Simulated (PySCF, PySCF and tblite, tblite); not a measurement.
**C₃H₁₀OSSi: a path driven as pyramidal inversion, and NMR exchange**

Aim: the barrier and rate of pyramidal inversion in C₃H₁₀OSSi (`CC(C)[S@@](=O)[SiH3]`), and what it does to NMR lines.

Computed with tblite 0.8.0 (tight binding) and PySCF 2.14.0 (DFT, with response routines of our own); each step states its level. Atoms count from 0 throughout.

## 1. The molecule as given

16 atoms, charge 0, multiplicity 1; geometry from: force field or distance geometry start.

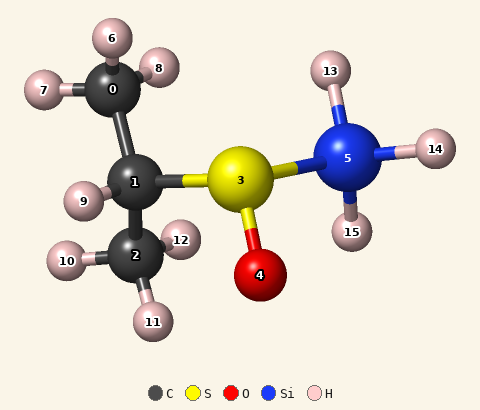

The starting geometry (carbon dark grey, sulfur yellow, oxygen red, silicon blue, hydrogen pink), atoms numbered.

## 2. GFN2-xTB relaxation, start minimum

Job settings and geometry (Å):

```
{"job": {"xc": "GFN2-xTB", "basis": "xTB", "kind": "relax"}, "charge": 0, "multiplicity": 1}
C     -0.639000     1.382700    -0.933600
C     -0.736500     0.609000     0.363600
C     -1.414000    -0.744900     0.196600
S      0.897700     0.492900     1.181700
O      0.728800    -0.329700     2.448300
Si     2.092400    -0.809900    -0.015500
H     -0.154900     2.356400    -0.789500
H     -1.644900     1.584400    -1.322600
H     -0.087900     0.838200    -1.702300
H     -1.342000     1.194100     1.075700
H     -2.457300    -0.596100    -0.148800
H     -1.467300    -1.304600     1.135000
H     -0.929400    -1.366400    -0.542200
H      2.190800    -0.238300    -1.386100
H      3.473400    -0.899900     0.536100
H      1.482500    -2.159200    -0.107900
```

Launch:

```bash
> OMP_NUM_THREADS=1 python ens_run.py task.json out
```

One launch serves the whole session.

Standard output:

```text
step      E/eV     max force
  0    -559.12458    2.180
  1    -559.25610    1.042
  2    -559.29230    0.270
  3    -559.29861    0.165
  4    -559.30260    0.164
  5    -559.30754    0.223
  6    -559.31107    0.235
  7    -559.31420    0.182
  8    -559.31688    0.148
  9    -559.31920    0.133
 10    -559.32097    0.107
 11    -559.32236    0.107
 12    -559.32380    0.113
 13    -559.32549    0.124
 14    -559.32711    0.104
 15    -559.32834    0.101
 16    -559.32926    0.070
 17    -559.33006    0.086
 18    -559.33084    0.069
 19    -559.33161    0.090
 20    -559.33241    0.089
 21    -559.33317    0.078
 22    -559.33379    0.071
 23    -559.33423    0.051
 24    -559.33457    0.049
 25    -559.33494    0.046
 26    -559.33535    0.049
 27    -559.33575    0.037
 28    -559.33613    0.046
 29    -559.33651    0.059
 30    -559.33688    0.051
 31    -559.33719    0.038
 32    -559.33743    0.034
 33    -559.33766    0.036
 34    -559.33791    0.045
 35    -559.33811    0.030
 36    -559.33824    0.027
 37    -559.33835    0.023
 38    -559.33846    0.038
 39    -559.33858    0.037
 40    -559.33867    0.020
 41    -559.33874    0.020
 42    -559.33880    0.024
 43    -559.33887    0.029
 44    -559.33892    0.021
 45    -559.33894    0.013
 46    -559.33896    0.012
 47    -559.33899    0.019
 48    -559.33904    0.023
 49    -559.33908    0.020
 50    -559.33911    0.010
 51    -559.33912    0.009
 52    -559.33913    0.010
 53    -559.33914    0.010
 54    -559.33916    0.009
 55    -559.33916    0.005
 56    -559.33917    0.005
 57    -559.33917    0.005
 58    -559.33918    0.007
 59    -559.33918    0.005
 60    -559.33918    0.005
 61    -559.33919    0.006
 62    -559.33919    0.006
 63    -559.33919    0.006
 64    -559.33920    0.004
 65    -559.33920    0.003
 66    -559.33920    0.004
 67    -559.33920    0.006
 68    -559.33921    0.005
 69    -559.33921    0.003
 70    -559.33921    0.004
 71    -559.33921    0.004
 72    -559.33921    0.003
 73    -559.33921    0.002
 74    -559.30504    0.778
 75    -559.32852    0.336
 76    -559.33393    0.209
 77    -559.33764    0.133
 78    -559.33807    0.108
 79    -559.33867    0.048
 80    -559.33880    0.052
 81    -559.33897    0.037
 82    -559.33903    0.021
 83    -559.33907    0.012
 84    -559.33909    0.016
 85    -559.33912    0.020
 86    -559.33914    0.017
 87    -559.33917    0.013
 88    -559.33919    0.011
 89    -559.33921    0.012
 90    -559.33923    0.013
 91    -559.33924    0.012
 92    -559.33926    0.011
 93    -559.33927    0.010
 94    -559.33929    0.012
 95    -559.33931    0.016
 96    -559.33933    0.013
 97    -559.33934    0.008
 98    -559.33935    0.007
 99    -559.33935    0.009
100    -559.33936    0.008
101    -559.33936    0.005
102    -559.33937    0.004
103    -559.33937    0.004
104    -559.33937    0.006
105    -559.33938    0.006
106    -559.33938    0.006
107    -559.33938    0.005
108    -559.33939    0.006
109    -559.33939    0.007
110    -559.33940    0.007
111    -559.33940    0.006
112    -559.33941    0.005
113    -559.33941    0.005
114    -559.33941    0.005
115    -559.33942    0.004
116    -559.33942    0.005
117    -559.33942    0.007
118    -559.33943    0.006
119    -559.33943    0.004
120    -559.33943    0.004
121    -559.33944    0.007
122    -559.33944    0.009
123    -559.33945    0.006
124    -559.33945    0.006
125    -559.33945    0.006
126    -559.33946    0.007
127    -559.33946    0.008
128    -559.33947    0.006
129    -559.33947    0.009
130    -559.33948    0.010
131    -559.33949    0.012
132    -559.33950    0.012
133    -559.33952    0.010
134    -559.33953    0.010
135    -559.33954    0.009
136    -559.33955    0.009
137    -559.33956    0.008
138    -559.33957    0.009
139    -559.33958    0.010
140    -559.33960    0.013
141    -559.33961    0.011
142    -559.33962    0.007
143    -559.33963    0.008
144    -559.33964    0.012
145    -559.33966    0.020
146    -559.33970    0.025
147    -559.33975    0.021
148    -559.33981    0.024
149    -559.33988    0.026
150    -559.33997    0.037
151    -559.34001    0.053
152    -559.34017    0.040
153    -559.34025    0.026
154    -559.34034    0.026
155    -559.34038    0.032
156    -559.34051    0.036
157    -559.34068    0.027
158    -559.34076    0.021
159    -559.34081    0.024
160    -559.34089    0.037
161    -559.34096    0.025
162    -559.34102    0.016
163    -559.34106    0.017
164    -559.34112    0.021
165    -559.34117    0.016
166    -559.34122    0.017
167    -559.34125    0.017
168    -559.34129    0.019
169    -559.34132    0.020
170    -559.34137    0.020
171    -559.34142    0.021
172    -559.34144    0.015
173    -559.34145    0.007
174    -559.34146    0.006
175    -559.34146    0.008
176    -559.34147    0.007
177    -559.34148    0.006
178    -559.34148    0.004
179    -559.34148    0.004
180    -559.34149    0.005
181    -559.34149    0.004
182    -559.34149    0.005
183    -559.34150    0.005
184    -559.34150    0.006
185    -559.34151    0.012
186    -559.34152    0.014
187    -559.34154    0.014
188    -559.34155    0.010
189    -559.34157    0.006
190    -559.34157    0.007
191    -559.34158    0.006
192    -559.34158    0.005
193    -559.34159    0.004
194    -559.34159    0.004
195    -559.34159    0.003
```

Relaxing gained 0.217 eV and moved the atoms by 0.32 Å on average (rms).

## 3. Relaxed scan, inversion

Job settings and geometry (Å):

```
{"job": {"xc": "GFN2-xTB", "basis": "xTB", "coordinate": [["t", [5, 1, 4, 3], 0.3333333333333333], ["t", [1, 4, 5, 3], 0.3333333333333333], ["t", [4, 5, 1, 3], 0.3333333333333333]], "kind": "drive"}, "charge": 0, "multiplicity": 1}
C     -0.567190     1.246332    -1.020491
C     -0.781954     0.633992     0.347518
C     -1.456996    -0.719958     0.338201
S      0.860773     0.527090     1.253111
O      0.636692    -0.404160     2.388969
Si     2.085398    -0.738368    -0.127508
H      0.033475     2.150348    -0.941956
H     -1.524601     1.508248    -1.468593
H     -0.059560     0.545741    -1.682745
H     -1.350473     1.320671     0.981909
H     -2.530684    -0.616426     0.194003
H     -1.283820    -1.206176     1.298893
H     -1.059367    -1.352296    -0.453594
H      2.522808     0.208715    -1.147392
H      3.165510    -1.208711     0.723274
H      1.319822    -1.848579    -0.679008
```

Standard output:

```text
point  coordinate     E/eV
  0     35.900     -559.23505
  1     27.000     -558.93150
  2     16.100     -558.49462
  3      2.200     -558.04561
  4    -16.000     -558.46267
  5    -26.700     -558.88523
  6    -35.700     -559.17559
  7    -43.700     -559.32073
```

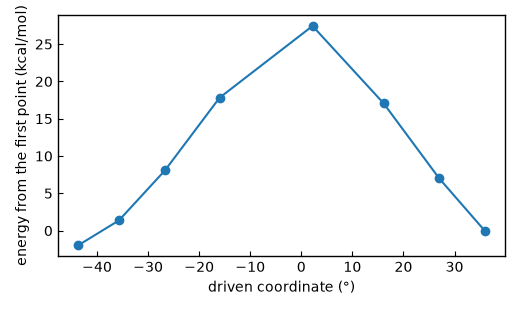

Energy along the scan.

## 4. Nudged elastic band, leg 1

Changed since step 3:

```diff
@@ -1,2 +1,2 @@
-{"job": {"xc": "GFN2-xTB", "basis": "xTB", "coordinate": [["t", [5, 1, 4, 3], 0.3333333333333333], ["t", [1, 4, 5, 3], 0.3333333333333333], ["t", [4, 5, 1, 3], 0.3333333333333333]], "kind": "drive"}, "charge": 0, "multiplicity": 1}
+{"job": {"xc": "GFN2-xTB", "basis": "xTB", "kind": "neb"}, "charge": 0, "multiplicity": 1}
 C     -0.567190     1.246332    -1.020491
```

Standard output:

```text
image   E - E0 / eV
  0       0.0000
  1       0.0328
  2       2.0759
  3       9.2360
  4       0.8374
  5       0.1484
  6       0.0171
```

The run did not converge, so its numbers are no properties of the molecule.

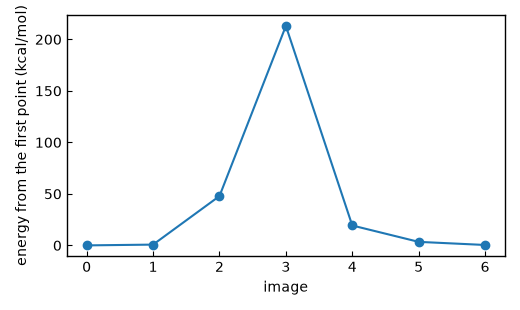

Energy along the band.

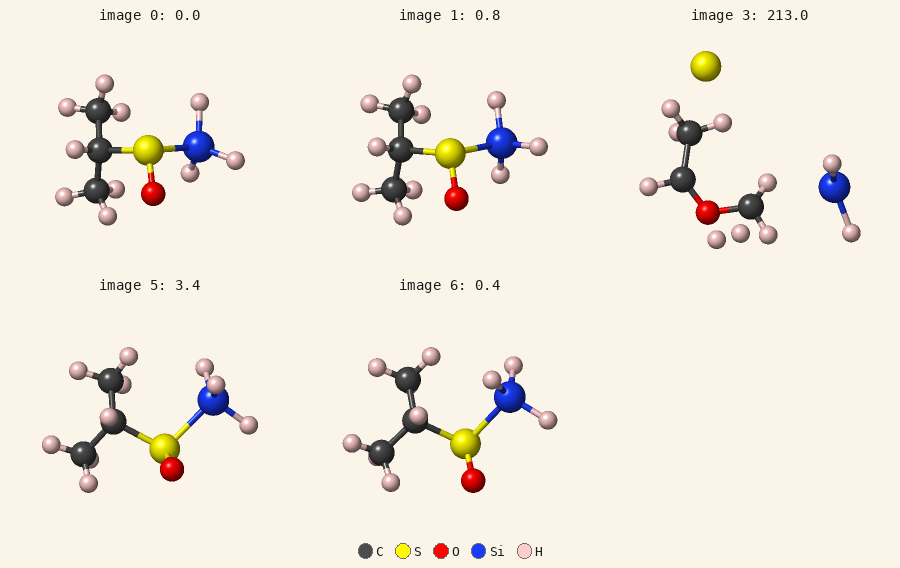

Images along the band, with energies in kcal/mol.

## 5. Saddle search, leg 1

Job settings and geometry (Å):

```
{"job": {"xc": "GFN2-xTB", "basis": "xTB", "kind": "saddle"}, "charge": 0, "multiplicity": 1}
C     -0.638004     1.180045    -1.001120
C     -0.862788     0.527407     0.339737
C     -1.957262    -0.516088     0.350382
S      0.766398    -0.262753     0.872282
O      0.738990    -0.719705     2.302898
Si     2.620459    -0.757419    -0.130747
H      0.171932     1.903306    -0.947227
H     -1.544911     1.695586    -1.313337
H     -0.390837     0.429801    -1.749404
H     -1.016499     1.258626     1.134156
H     -2.930343    -0.042757     0.227574
H     -1.944933    -1.041108     1.303493
H     -1.812014    -1.238113    -0.451542
H      2.382199     0.071606    -1.296803
H      3.622333    -0.313315     0.824129
H      2.795281    -2.175118    -0.464470
```

Standard output:

```text
step      E/eV     max force
  0    -558.04561   1.0689
  1    -558.02335   0.4863
  2    -558.02203   0.1800
  3    -558.02384   0.1458
  4    -558.02449   0.0443
  5    -558.02379   0.2061
  6    -558.02478   0.0175
  7    -558.02481   0.0054
  8    -558.02481   0.0000
lowest wavenumbers (cm-1): -478.2 39.7 94.1 113.4 177.5 206.4
```

Point group C1; 1 imaginary mode, 478i cm⁻¹, carried by S3, O4, Si5. Steps downhill from it reached both ends.

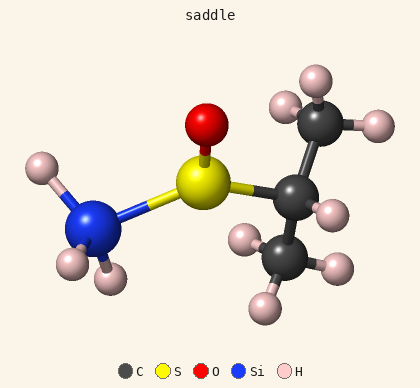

The saddle point.

## 6. Shieldings, start: PBE/pcSseg-1 in chloroform

Job settings and geometry (Å):

```
{"job": {"kind": "nmr", "xc": "PBE", "basis": "pcSseg-1", "solvent": "chloroform", "pop": false}, "charge": 0, "multiplicity": 1}
C     -0.567190     1.246332    -1.020491
C     -0.781954     0.633992     0.347518
C     -1.456996    -0.719958     0.338201
S      0.860773     0.527090     1.253111
O      0.636692    -0.404160     2.388969
Si     2.085398    -0.738368    -0.127508
H      0.033475     2.150348    -0.941956
H     -1.524601     1.508248    -1.468593
H     -0.059560     0.545741    -1.682745
H     -1.350473     1.320671     0.981909
H     -2.530684    -0.616426     0.194003
H     -1.283820    -1.206176     1.298893
H     -1.059367    -1.352296    -0.453594
H      2.522808     0.208715    -1.147392
H      3.165510    -1.208711     0.723274
H      1.319822    -1.848579    -0.679008
```

Standard output:

```text
coarse grid: 13792 points
cycle   1  E = -882.3033136718  dE =  5.939e-01  |g| = 1.039e+00  |ddm| = 3.622e+00
cycle   2  E = -879.6122848484  dE =  2.691e+00  |g| = 3.115e+00  |ddm| = 6.708e+00
cycle   3  E = -882.4264544973  dE = -2.814e+00  |g| = 5.991e-01  |ddm| = 6.581e+00
cycle   4  E = -882.5013895063  dE = -7.494e-02  |g| = 2.734e-01  |ddm| = 9.258e-01
cycle   5  E = -882.5186074653  dE = -1.722e-02  |g| = 8.895e-02  |ddm| = 3.539e-01
cycle   6  E = -882.5205131470  dE = -1.906e-03  |g| = 3.187e-02  |ddm| = 1.258e-01
cycle   7  E = -882.5207519893  dE = -2.388e-04  |g| = 6.047e-03  |ddm| = 2.948e-02
cycle   8  E = -882.5207598024  dE = -7.813e-06  |g| = 1.463e-03  |ddm| = 9.234e-03
final grid: 122224 points
cycle   9  E = -882.5842000403  dE = -5.591e-06  |g| = 1.940e-02  |ddm| = 4.207e-02
cycle  10  E = -882.5837849246  dE =  4.151e-04  |g| = 4.744e-02  |ddm| = 7.474e-02
cycle  11  E = -882.5842751487  dE = -4.902e-04  |g| = 6.849e-03  |ddm| = 6.051e-02
cycle  12  E = -882.5842845177  dE = -9.369e-06  |g| = 8.618e-04  |ddm| = 6.285e-03
cycle  13  E = -882.5842847112  dE = -1.935e-07  |g| = 3.176e-04  |ddm| = 1.404e-03
cycle  14  E = -882.5842847337  dE = -2.248e-08  |g| = 5.691e-05  |ddm| = 3.453e-04
cycle  15  E = -882.5842847345  dE = -7.790e-10  |g| = 1.371e-05  |ddm| = 7.641e-05
converged SCF energy = -882.5842847345

GIAO shielding tensors (ppm)
atom      isotropic    diamagn.    paramagn.     s11        s22        s33       span
  0 C      163.888     249.643     -85.756    148.264    161.280    182.119     33.854
  1 C      120.835     254.150    -133.315     90.843    117.302    154.359     63.517
  2 C      170.276     249.759     -79.483    150.181    171.884    188.764     38.582
  3 S      160.542    1055.270    -894.728     -2.460     78.122    405.965    408.425
  4 O      312.933     400.162     -87.229     66.165    327.946    544.688    478.523
  5 Si     400.486     880.889    -480.404    343.645    410.685    447.128    103.483
  6 H       30.412      30.365       0.047     26.217     28.166     36.854     10.637
  7 H       29.854      29.441       0.413     25.612     26.960     36.989     11.376
  8 H       30.941      31.764      -0.824     27.036     30.536     35.250      8.214
  9 H       28.202      32.221      -4.020     25.067     26.576     32.963      7.896
 10 H       30.240      29.876       0.364     25.577     27.681     37.462     11.885
 11 H       29.158      31.302      -2.143     24.366     28.842     34.267      9.900
 12 H       30.703      32.015      -1.312     26.434     29.177     36.499     10.065
 13 H       27.150      29.413      -2.263     23.168     25.941     32.341      9.173
 14 H       27.707      29.139      -1.432     24.545     25.765     32.812      8.267
 15 H       27.096      30.109      -3.013     22.899     27.830     30.558      7.660
```

Wall time 16 s (1 thread of Arm Neoverse V2, shared host); peak memory 0.66 GiB.

This run: HOMO -5.02 eV, LUMO -1.06 eV; dipole 4.53 D.

(Continued in part 2 of 2.)
